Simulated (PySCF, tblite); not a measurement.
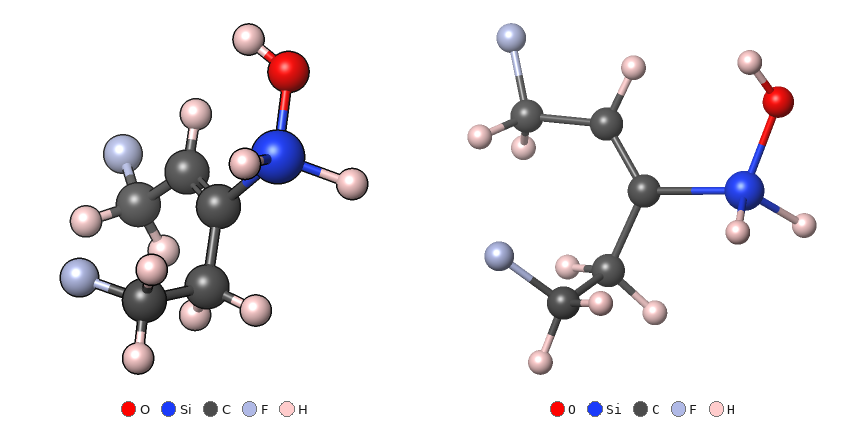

Two views of one molecule.

Computed geometry: GFN2-xTB optimisation. A GFN2-xTB frequency run at this geometry shows a minimum.

> Which formula does it have?

C₅H₁₀F₂OSi, 19 atoms: 5 carbon, 10 hydrogen, 2 fluorine, 1 oxygen and 1 silicon.

> Give a SMILES string for it.

O[SiH2]/C(=C/CF)CCF

More results for the same structure follow; atom numbers are the same in all pictures, views and colours differ.

Symmetry

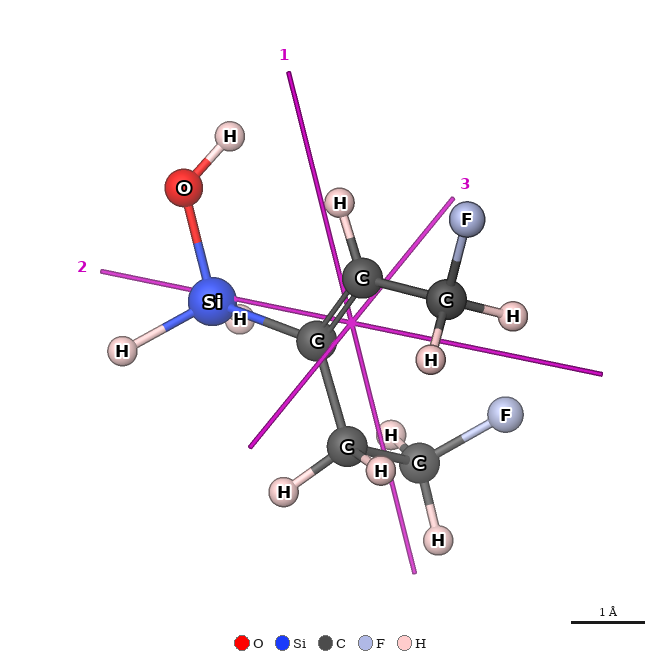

The three principal axes of inertia are drawn and numbered. Distant atoms are faded towards the background colour. A GFN2-xTB frequency run at this geometry shows a minimum. Masses are those of the most abundant isotopes; constants are for the rigid equilibrium geometry.

> Which line is the a axis (least moment of inertia), which b and which c?

a is line 2, b is line 1, c is line 3; the moments are 394, 537, 837 u Å².

> Classify the rotor and give the rotational constants (MHz).

An asymmetric top (C1): A = 1283, B = 942, C = 604 MHz. Ray's parameter κ is −0.01, midway between the limits.

Charges

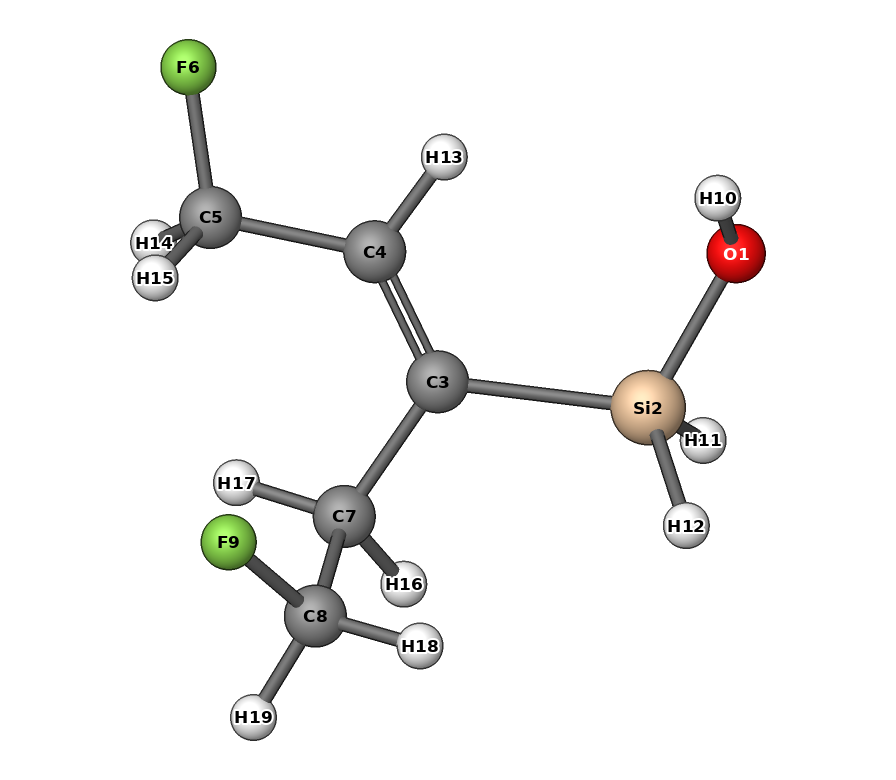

The questions are on ESP-fitted charges. A GFN2-xTB frequency run at this geometry shows a minimum. Properties computed with PBE0/pcSseg-1, gas phase (PySCF 2.14.0).

> Which atom carries the highest charge (most positive or least negative)?

Si2 (0.67 e).

> And the lowest?

O1 (−0.69 e).

List the ESP-fitted charges.

```
atom  value (e)
  O1      −0.69
 Si2       0.67
  C3      −0.36
  C4       0.00
  C5       0.06
  F6      −0.25
  C7      −0.09
  C8       0.08
  F9      −0.23
 H10       0.44
 H11      −0.10
 H12      −0.14
 H13       0.10
 H14       0.10
 H15       0.11
 H16       0.07
 H17       0.09
 H18       0.08
 H19       0.07
```

Electronic properties

A GFN2-xTB frequency run at this geometry shows a minimum. Properties computed with PBE0/pcSseg-1, gas phase (PySCF 2.14.0).

> Give the dipole moment at this level.

2.35 D.

> What is the HOMO energy (Kohn–Sham orbital)?

−7.56 eV.

> Estimate the LUMO energy (Kohn–Sham orbital).

−0.39 eV.

NMR shielding

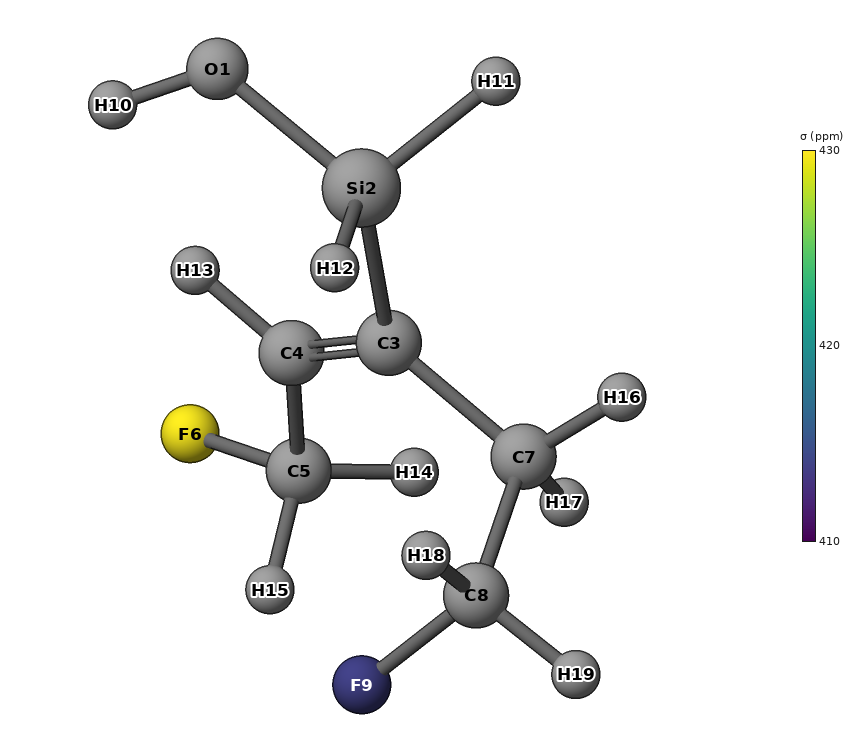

Atoms are coloured by their isotropic NMR shieldings (F only, the others grey). A GFN2-xTB frequency run at this geometry shows a minimum. Method: GIAO PBE0/pcSseg-1 NMR shielding, non-relativistic, gas phase (PySCF 2.14.0).

List the isotropic NMR shieldings of the F atoms.

| atom | σ (ppm) |
| --- | --- |
| F6 | 429.8 |
| F9 | 413.9 |

Quadrupole coupling

A GFN2-xTB frequency run at this geometry shows a minimum. Electric field gradients from the ground-state density, PBE0/pcSseg-1 (PySCF 2.14.0), non-relativistic apart from any core potentials.

Give the largest field-gradient component, the quadrupole coupling constant and the asymmetry for 17O at O1 (Q = −25.6 mb), 2H at H10 (Q = 2.86 mb), 2H at H11 (Q = 2.86 mb), 2H at H12 (Q = 2.86 mb), 2H at H13 (Q = 2.86 mb).

```csv
atom,V_zz (a.u.),e²qQ/h (MHz),η
O1,1.517,−9.12,0.47
H10,0.513,0.345,0.06
H11,0.165,0.111,0.03
H12,0.156,0.105,0.04
H13,0.324,0.218,0.06
```

The geometry is semi-empirical. Around Si such bond lengths and angles can be off by a tenth of an ångström or more and by several degrees, and values that hang on the shape move with them.

Wall-clock, with 19 atoms in the input: PBE0/pcSseg-1 NMR shielding in PySCF, 37 s, on one thread of Arm Neoverse V1. The hosts were shared with other jobs.
